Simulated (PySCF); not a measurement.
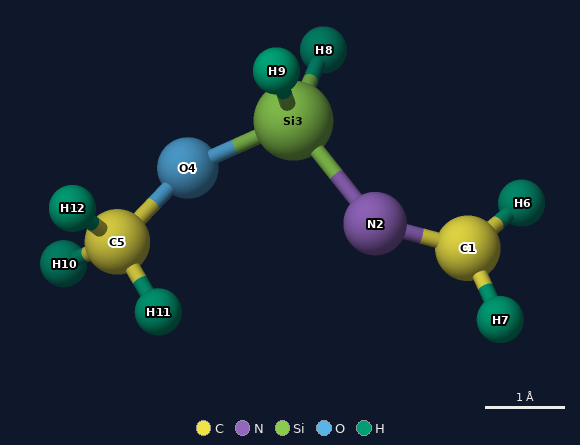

This is the input geometry for a relaxation of C₂H₇NOSi. The picture is a ball-and-stick view, seen face on.

The start comes from GFN2-xTB.

Method: PBE0-D3(BJ)/def2-SVP geometry optimisation, gas phase in PySCF.

```xyz
12

C     2.2717   -0.5365   -0.8146
N     1.2054   -0.4971   -0.1730
Si    0.3341    0.7199    0.6946
O    -1.1749    0.7961    0.1126
C    -2.1240   -0.2167   -0.0225
H     2.9368    0.3180   -0.9764
H     2.5959   -1.4757   -1.2597
H     0.6888    2.1228    0.5322
H     0.4199    0.2049    2.0622
H    -2.9572    0.1779   -0.6064
H    -1.7045   -1.0853   -0.5337
H    -2.4909   -0.5292    0.9588
```

### Predict the outcome.

Over 8 geometry steps the energy falls by 0.159 eV. Largest force component: 1 eV/Å at the start, 0.019 eV/Å at the end. The atom that moves furthest after the best rigid fit is H8 (0.32 Å). Largest moves by element: H 0.32 Å, N 0.14 Å, O 0.09 Å, Si 0.07 Å, C 0.03 Å. Among the contacts that change: Si3–H8 1.456 → 1.493 Å, Si3–O4 1.619 → 1.654 Å, N2–Si3 1.730 → 1.753 Å, C1–H6 1.095 → 1.113 Å. Bond angles that change, for instance: C1–N2–Si3 135.4° → 125.4°, O4–Si3–H8 98.1° → 106.1°, N2–Si3–H8 119.9° → 113.0°.

The structure at the end:

```xyz
12

C     2.2659   -0.5071   -0.8032
N     1.1518   -0.6166   -0.2226
Si    0.3279    0.6666    0.6425
O    -1.1999    0.8241    0.0280
C    -2.1477   -0.2099   -0.0023
H     2.8750    0.4238   -0.8337
H     2.7106   -1.3679   -1.3385
H     0.9820    1.9980    0.4719
H     0.2956    0.2553    2.0780
H    -3.0198    0.1291   -0.5815
H    -1.7460   -1.1211   -0.4781
H    -2.4942   -0.4751    1.0134
```

After the run, drawn alike:

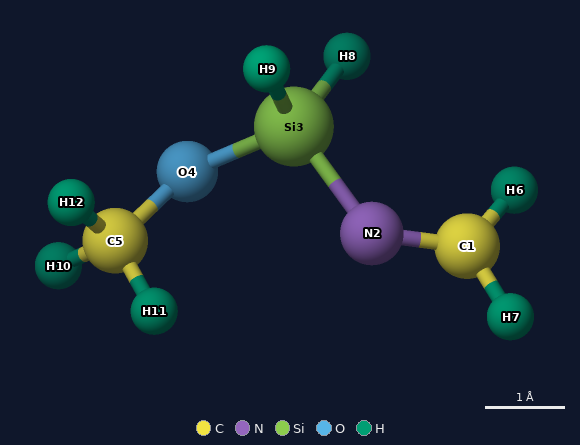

The PBE0-D3(BJ)/def2-SVP geometry optimisation behind this (12 atoms in its input) took 27 s of wall time on one thread (processor not recorded).
